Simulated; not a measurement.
# Simulated STM of Ni(100)-(3x1) missing row, part 4 of 4

Aim: Tersoff-Hamann images and vacuum spectra of Ni(100)-(3x1) missing row.

Plane-wave DFT, PBE-D3(BJ), built-in PAW (the session's first sound run).

So far, work function, upper face (eV): step 2 (relaxation, PBE D3(BJ)) 4.63; step 3 (band densities for the images, PBE D3(BJ)) 4.65; step 4 (another functional: hamiltonian.xc = "rpbe") 4.47.

**7. The same run with other settings**

This step: plane-wave DFT, PBE-D3(BJ), built-in PAW; Tersoff-Hamann images, but for the change named below.

Another changed input: it repeats the earlier run that gave the images with kpoints.mp_grid.grid from [8, 24, 1] to [12, 36, 1] and hamiltonian.dispersion from d3bj to d3bjatm; its output block differs too.

input.yaml

```yaml
crystal:
  lattice:
    - [7.4670476093, 0.0, 0.0]
    - [0.0, 2.4890158698, 0.0]
    - [0.0, 0.0, 22.28]
  atoms:
    - { symbol: Ni, position: [0.1666666667, 0.5, 0.381508079], spin: 0.7 }
    - { symbol: Ni, position: [0.5000000017, 0.5, 0.381508079], spin: 0.7 }
    - { symbol: Ni, position: [0.8333333317, 0.5, 0.381508079], spin: 0.7 }
    - { symbol: Ni, position: [1.7e-09, 0.0, 0.460502693], spin: 0.7 }
    - { symbol: Ni, position: [0.3333333317, 0.0, 0.460502693], spin: 0.7 }
    - { symbol: Ni, position: [0.6666666667, 0.0, 0.460502693], spin: 0.7 }
    - { symbol: Ni, position: [0.1666666667, 0.5, 0.5365598326], spin: 0.7 }
    - { symbol: Ni, position: [0.5057428535, 0.5, 0.5396228147], spin: 0.7 }
    - { symbol: Ni, position: [0.8275904798, 0.5, 0.5396228147], spin: 0.7 }
    - { symbol: Ni, position: [0.0040999634, 0.0, 0.6109619242], spin: 0.7 }
    - { symbol: Ni, position: [0.3292333699, 0.0, 0.6109619242], spin: 0.7 }
magnetization:
  spin_polarized: true
kpoints:
  mp_grid: { grid: [12, 36, 1] }
hamiltonian:
  xc: pbe
  dispersion: d3bjatm
scf:
  occupations: { method: fermi_dirac, width: 0.05 }
  convergence: { dr2_threshold: 1.0e-09 }
  n_extra_bands: 23
efield:
  axis: 3
  dipole_correction: true
  ramp_position: 0.97
  ramp_width: 0.06
output:
  band_densities: [{ e_range: [-1.0, 0] }, { e_range: [0, 1.0] }]
  write_potential: true
  write_density: true
  volumetric_format: npy
```

The run is started by

```
dft run input.yaml --threads 4 --pin off --max-ram 12288MiB --backend cpu --events-out ev --progress --plain --runs-dir out
```

Numbers of over 12 decimals in the logs are rounded to 6 here.

Output:

```text
[...]
Crystal: 11 atoms, lattice volume = 414.087 Å³
Basis set: ecut = 420 eV, 8107 PW (Γ)
Bands: 122, of which v1, the nominal top of the filled ones, is band 99 counted from 1 (98 counted from 0)
Symmetry: 4 space group operations
k-points: 133 of 432
[...]
Starting moments: Σ|m| = 7.7 μB on 11 of 11 sites
[...]
SCF iter   1: F=—  HF=-64223.810757 eV  |F-HF|=—  |Δ(HF+E_count)|=         —  Δρ=3.19e-2 (↑2.54e-2 ↓3.19e-2)  dr2=1.12e1  dr2_m=2.48e0  M=9.587 μB ∫|m|=10.037 μB  β_m=1.00  ethr=3.10e-3  p=0.000 e·Å  D=1.12e-7 V/Å  ΔV_dip=-0.00 eV  dr2_dipole=2.79e-2  V_vac-E_F(+/−)=7.00/7.00 eV  ⟨swp⟩=10.1  Hψ=162775  notcnv=0  defer=1163
[...]
SCF iter  21: F=-64234.652830 eV  HF=-64234.652830 eV  |F-HF|=2.11e-10  |Δ(HF+E_count)|=  2.11e-10  Δρ=1.59e-7 (↑4.89e-8 ↓1.59e-7)  dr2=1.27e-10  dr2_m=2.32e-11  M=7.608 μB ∫|m|=8.674 μB  ethr=1.00e-12  p=0.026 e·Å  D=1.12e-2 V/Å  ΔV_dip=-0.25 eV  dr2_dipole=3.98e-12  V_vac-E_F(+/−)=4.65/4.90 eV  ⟨swp⟩=13.1  Hψ=126372  notcnv=0
SCF 1 converged in 21 iterations: F = -64234.652830 eV  dr2 = 1.27e-10
[...]
SCF converged after 21 iterations
Magnetization: 7.6076 μB (102.8038 up, 95.1962 down)
Absolute magnetization: 8.6822 μB (∫|ρ↑−ρ↓|, with the PAW one-centre terms)
[...]
Per-site moments (μB) at R_I (Å): [(0.787066, 1.026719), (0.747637, 1.026719), (0.747637, 1.026719), (0.719350, 1.007810), (0.719350, 1.007810), (0.658833, 1.018813), (0.701144, 0.990879), (0.725980, 0.991341), (0.725980, 0.991341), (0.764419, 0.990879), (0.764419, 0.990879)]
Free energy (F): -64234.652830 eV
[...]
Internal energy: -64234.488202 eV  (E = F + TS)
E sigma→0 (E₀):  -64234.570516 eV
Entropy (-TS):   -0.164627 eV (-14.966 meV/atom)
Fermi energy:    1.917616 eV
Dipole field:    D = 0.011247 V/Å  (p = 0.025736 e·Å, saw-weighted, corrected)
Work function:   Φ+ = 4.6498 eV   Φ− = 4.9004 eV
[...]
--- Band table (eV; the first three rows and the last of 266) ---
  k-point 0 ↑: bands = [... 95 lower, 1.1377, 1.1409, 1.1959, 1.2420, 1.2778, 1.2846, 1.2906, 1.3213, ... 19 higher]
  k-point 1 ↑: bands = [... 95 lower, 1.1268, 1.1677, 1.1862, 1.2422, 1.2723, 1.2774, 1.2789, 1.3328, ... 19 higher]
  k-point 2 ↑: bands = [... 95 lower, 1.0966, 1.1610, 1.1853, 1.2443, 1.2566, 1.2692, 1.2807, 1.3343, ... 19 higher]
  k-point 132 ↓: bands = [... 95 lower, 2.2831, 2.2985, 2.3927, 2.6260, 3.7053, 3.8143, 3.8321, 3.9066, ... 19 higher]
--- Band densities, each state counted as filled ---
  window                                       electrons  max residual (eV)  cut levels
  e_range: [-1, 0]                 12.560185 + 17.231481             2.9e-6           0
  e_range: [0, 1]                    1.807870 + 8.430556             5.0e-4           0
```

Elapsed: 18 min, on 4 threads of Arm Neoverse V1, shared host; peak memory 11 GiB; 73 min of CPU time.

Numbers from this step:

```yaml
energy_at_zero_smearing: -64234.5705 eV
total_moment: 7.608 μB
work_function_upper_face: 4.650 eV
work_function_lower_face: 4.900 eV
dipole_along_the_normal: 0.02574 e·Å
decay_constant_at_minus_1_v: 1.216 Å⁻¹
decay_constant_at_plus_1_v: 1.080 Å⁻¹
step_between_the_vacuum_levels: -0.2506 eV
```

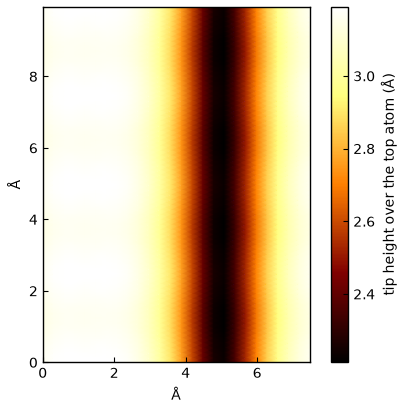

Tip height over the top atom over a1 and a2. Constant current at the density 2.930e-04 e/Å^3, sample bias -1 V. The cell is repeated, with its origin at the lower left corner.

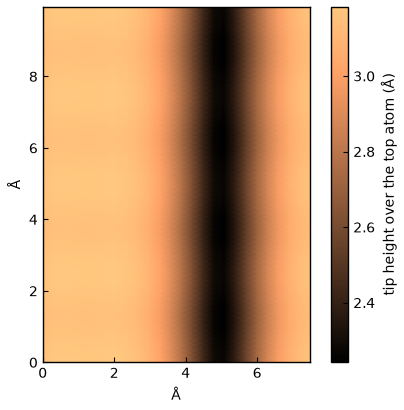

Tip height over the top atom over a1 and a2. Constant current at the density 2.619e-04 e/Å^3, sample bias -1 V, tip polarisation 0.4 along the up spin. The cell is repeated, with its origin at the lower left corner.

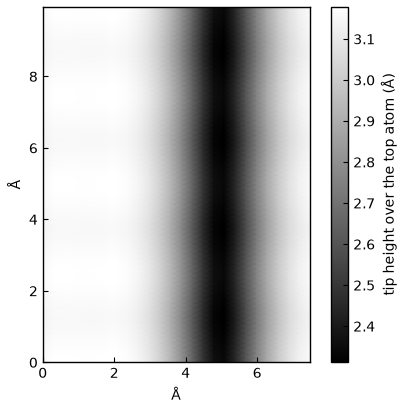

Tip height over the top atom over a1 and a2. Constant current at the density 3.080e-04 e/Å^3, sample bias +1 V. The cell is repeated, with its origin at the lower left corner.

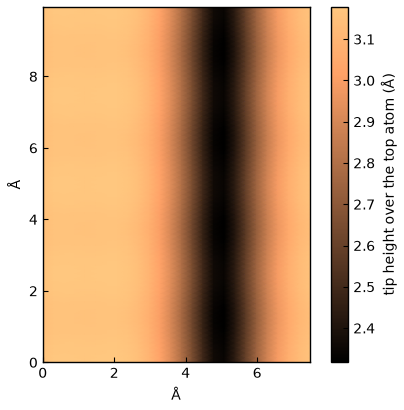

Tip height over the top atom over a1 and a2. Constant current at the density 3.051e-04 e/Å^3, sample bias +1 V, tip polarisation 0.4 along the up spin. The cell is repeated, with its origin at the lower left corner.

```
                                                 quantity  this run  earlier run  difference
                           work function, upper face (eV)     4.650        4.649      6.2e-4
                           work function, lower face (eV)     4.900        4.900      1.7e-4
                            dipole along the normal (e·Å)   0.02574      0.02578     -4.7e-5
                                        total moment (μB)     7.608        7.634      -0.026
                             decay constant at -1 V (Å⁻¹)     1.216        1.217     -0.0012
               corrugation at -1 V, setpoint from 3 Å (Å)    0.9862       0.9917     -0.0055
corrugation at -1 V, setpoint from 3 Å, polarised tip (Å)    0.9497       0.9504     -6.4e-4
                             decay constant at +1 V (Å⁻¹)     1.080        1.080     -6.5e-4
               corrugation at +1 V, setpoint from 3 Å (Å)    0.8734       0.8788     -0.0053
```

What moves beyond 0.01 in its unit (for the dipole 0.5 % and 5e-5 e·Å, for corrugations under 0.1 Å a tenth of their size): total moment (-0.0262 μB).

**8. Summary of results**

```
work function                                                         : 4.65 eV
filled states, sample bias -0.3 V, setpoint the mean density at 3 Å   : corrugation 0.86 Å, highest over Ni
filled states, sample bias -0.3 V, setpoint the mean density at 4.5 Å : corrugation 0.46 Å, highest over Ni
filled states, sample bias -1 V, setpoint the mean density at 3 Å     : corrugation 0.99 Å, highest over Ni
filled states, sample bias -1 V, setpoint the mean density at 4.5 Å   : corrugation 0.60 Å, highest 1.2 Å off the nearest upper atom (Ni)
filled states, sample bias -2 V, setpoint the mean density at 3 Å     : corrugation 0.92 Å, highest 1.2 Å off the nearest upper atom (Ni)
filled states, sample bias -2 V, setpoint the mean density at 4.5 Å   : corrugation 0.59 Å, highest 1.2 Å off the nearest upper atom (Ni)
empty states, sample bias +0.3 V, setpoint the mean density at 3 Å    : corrugation 0.81 Å, highest over Ni
empty states, sample bias +0.3 V, setpoint the mean density at 4.5 Å  : corrugation 0.48 Å, highest 1.2 Å off the nearest upper atom (Ni)
empty states, sample bias +1 V, setpoint the mean density at 3 Å      : corrugation 0.88 Å, highest over Ni
empty states, sample bias +1 V, setpoint the mean density at 4.5 Å    : corrugation 0.52 Å, highest 1.2 Å off the nearest upper atom (Ni)
empty states, sample bias +2 V, setpoint the mean density at 3 Å      : corrugation 0.81 Å, highest over Ni
empty states, sample bias +2 V, setpoint the mean density at 4.5 Å    : corrugation 0.49 Å, highest 1.2 Å off the nearest upper atom (Ni)
```

What this shows: The bright spots lie over Ni or, by bias and height, over a site between the upper atoms in the filled states and over Ni or, by bias and height, over a site between the upper atoms in the empty states, with corrugations from 0.46 to 0.99 Å. Between 3 and 5 Å the density falls as exp(−2κz) with κ from 1.00 to 1.24 Å⁻¹, so the current drops by a factor of 7.4 to 12 per ångström. A spin-polarised tip changes the corrugation; over all biases run the largest change is from 0.48 to 0.53 Å. The Tersoff-Hamann model takes an s-wave tip and leaves out forces between tip and sample. The in-plane cell was held at the value typed in, not relaxed. The magnetic order is the one reached from the typed start; other orders were not compared.

[Logs are printed without paths, hosts, clocks, repeated set-up lines and the standing remarks that a program may print on its own settings, such as how far it seeks lower states.]

[Hosts, paths, dates, database ids (printed as entryN), source tags and the programs' standing remarks are cut or masked in the printed files.]
